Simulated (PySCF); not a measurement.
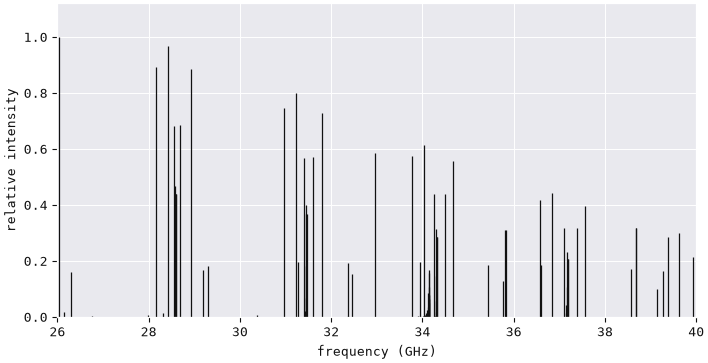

Si₂N₂H₆S, SMILES S[SiH]1N[SiH2]N1. Simulated rotational absorption lines between 26 and 40 GHz at 3 K: rigid rotor with the equilibrium constants and dipole of one optimised conformer (PBE0-D3(BJ)/def2-SVP, PySCF), commonest isotopes; no centrifugal distortion, hyperfine structure, internal rotation or nuclear-spin weights; lines within 1 MHz of each other are summed.

Question: What are the rotational constants, and what kind of rotor is it?

Answer: Rotational constants A, B, C = 6.307, 1.467, 1.390 GHz; Ray's κ = −0.97, a near-prolate asymmetric top.

Question: Which dipole components drive the lines?

Answer:
|μa|, |μb|, |μc| = 1.28, 0.03, 0.55 D; a-type lines carry 78 % of the intensity in this range.

Note: coarse grid, loose stop and no frequency check, small forces are noise and the end may be a saddle.

Cost: the PBE0-D3(BJ)/def2-SVP geometry optimisation behind this (11 atoms in its input) needed 58 s of wall time on one thread of Arm Neoverse N1, with a peak memory of 0.47 GiB. The host was shared with other jobs, which can slow a run.
